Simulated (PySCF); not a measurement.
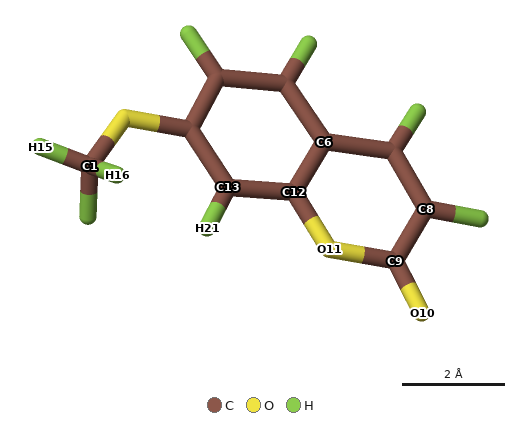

This is the input geometry for a relaxation of C$_{10}$H$_{8}$O$_{3}$. The picture is a stick view, seen at a tilt.

The start comes from GFN2-xTB. Its atoms were then displaced at random by about 0.01 Å.

Computed with PySCF, PBE0-D3(BJ)/def2-SVP geometry optimisation, gas phase.

```xyz
21

C     3.5934    0.5474   -0.6318
O     2.8477   -0.6331   -0.4701
C     1.5038   -0.5695   -0.2506
C     0.9100   -1.8042   -0.0879
C    -0.4734   -1.8701    0.1395
C    -1.2373   -0.6858    0.2359
C    -2.6321   -0.6673    0.4809
C    -3.2793    0.5166    0.5437
C    -2.6034    1.7826    0.4008
O    -3.1167    2.8646    0.4389
O    -1.2580    1.7109    0.1593
C    -0.5764    0.5433    0.0861
C     0.7601    0.6156   -0.1689
H     3.1975    1.1388   -1.4956
H     4.6023    0.2639   -0.8016
H     3.5153    1.2152    0.2653
H     1.4752   -2.6903   -0.1563
H    -0.9730   -2.8104    0.2762
H    -3.1641   -1.6125    0.6082
H    -4.3803    0.5866    0.7339
H     1.2176    1.5799   -0.2828
```

### What does the optimiser find from here?

After 8 geometry steps the energy has fallen by 0.199 eV. The largest moves after the best rigid fit, 0.045 Å, are those of C1 and H17. By element the largest moves are C 0.045 Å, H 0.044 Å, O 0.031 Å. Near-neighbour distances that change, for instance: C4–H17 1.053 → 1.091 Å, C1–H15 1.062 → 1.097 Å, C12–C13 1.362 → 1.396 Å, C3–C4 1.380 → 1.411 Å. Among the angles between lasting bonds that change: H14–C1–H16 106.1° → 108.9°, C3–C4–H17 121.0° → 118.2°, O2–C3–C4 113.7° → 115.8°. The run took 4 min on 1 thread of Intel(R) Xeon(R) Platinum 8488C, with other jobs on the host.

Final geometry:

```xyz
21

C     3.5580    0.5746   -0.6332
O     2.8510   -0.6261   -0.4684
C     1.5304   -0.5789   -0.2444
C     0.8875   -1.8256   -0.0914
C    -0.4693   -1.8741    0.1457
C    -1.2364   -0.6970    0.2389
C    -2.6489   -0.6579    0.4861
C    -3.3050    0.5235    0.5584
C    -2.6100    1.7914    0.3856
O    -3.0995    2.8843    0.4227
O    -1.2465    1.6991    0.1550
C    -0.5763    0.5334    0.0806
C     0.7967    0.6048   -0.1595
H     3.1942    1.1446   -1.5053
H     4.6071    0.2998   -0.7980
H     3.4909    1.2127    0.2648
H     1.4922   -2.7304   -0.1656
H    -0.9684   -2.8390    0.2647
H    -3.1877   -1.6009    0.6154
H    -4.3768    0.5940    0.7440
H     1.2457    1.5900   -0.2730
```
